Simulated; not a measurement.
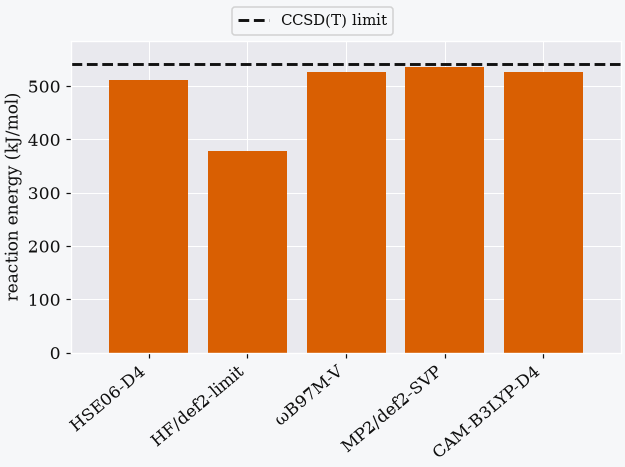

Electronic reaction energy of GeH₂SClF ([F][GeH]([SH])[Cl]) → F ([F]) [doublet] + GeH₂SCl ([SH][GeH][Cl]) [doublet] (SMILES in brackets) at several levels (functionals in def2-TZVPP unless a basis is named), isolated molecules at PBE0-D4 triple-zeta geometries, minima by their frequencies, no zero-point or thermal terms. The line is frozen-core CCSD(T) at the basis limit (MP2 extrapolated from triple and quadruple zeta, plus CCSD(T) less MP2 in a smaller set). The distance of MP2/def2-SVP to the limit includes basis error. The limit lies 15.9 kJ/mol from CCSD(T)/def2-TZVPP, so the line itself is uncertain by a part of that.

What do zero-point energy and temperature add?

Answer. Zero-point change −8.9 kJ/mol; at 298.15 K and 1 bar the CCSD(T) limit plus thermal terms gives an enthalpy of reaction of 535.9 and a free energy of 493.8 kJ/mol (harmonic PBE0-D4 modes, ideal gas).

Give the values.

Answer.
| level | kJ/mol | less CCSD(T) limit |
| --- | --- | --- |
| HSE06-D4 | 510.7 | −30.9 |
| HF/def2-limit | 378.7 | −163.0 |
| ωB97M-V | 526.8 | −14.8 |
| MP2/def2-SVP | 535.9 | −5.8 |
| CAM-B3LYP-D4 | 526.7 | −15.0 |
| CCSD(T) limit | 541.6 | 0.0 |

Known limits of this run: no scalar relativity up to krypton; outer-core shells are correlated without core-valence functions, which makes the correlated values less sure.
